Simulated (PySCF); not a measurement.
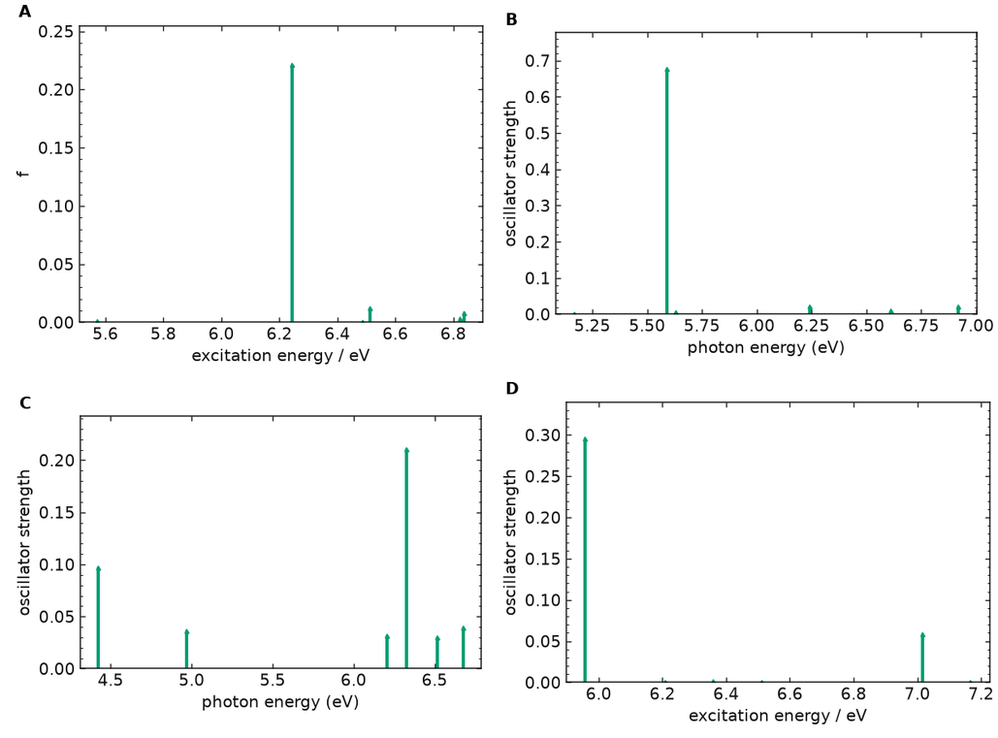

Vertical TDDFT excitations, PBE0/def2-SVPD, PySCF, at a GFN2-xTB geometry (no frequency check), gas phase. Each panel shows the lowest singlet states that were computed.

Which panel belongs to which molecule?
1. C₄H₅Br, SMILES BrC=C1CC1
2. C₈H₉F, SMILES CC1=C(F)C=CC=CC1
3. C₄H₄ClNO, SMILES Cc1ncc(Cl)o1
4. C₈H₁₂, SMILES C=CC(=C=CC)CC

A: 1 (S1 at 5.57 eV, brightest at 6.24 eV)
B: 4 (S1 at 5.17 eV, brightest at 5.59 eV)
C: 2 (S1 at 4.42 eV, brightest at 6.32 eV)
D: 3 (S1 at 5.96 eV, brightest at 5.96 eV)

Caveats, for all or some of the runs: core orbitals are frozen in the response; one conformer of a flexible molecule; spin-orbit coupling is left out, and with Br it can shift these levels and split any degenerate set; states above the negative HOMO energy depend on the basis; the tight-binding geometry is rougher than a DFT one and adds to the error.

Timing: 4 timed runs behind this (TDDFT PBE0/def2-SVPD; inputs of 10 to 20 atoms) took 14 to 85 s of wall time each, on one thread of Arm Neoverse N1 or Arm Neoverse V1. The hosts were shared, so the times are rough.
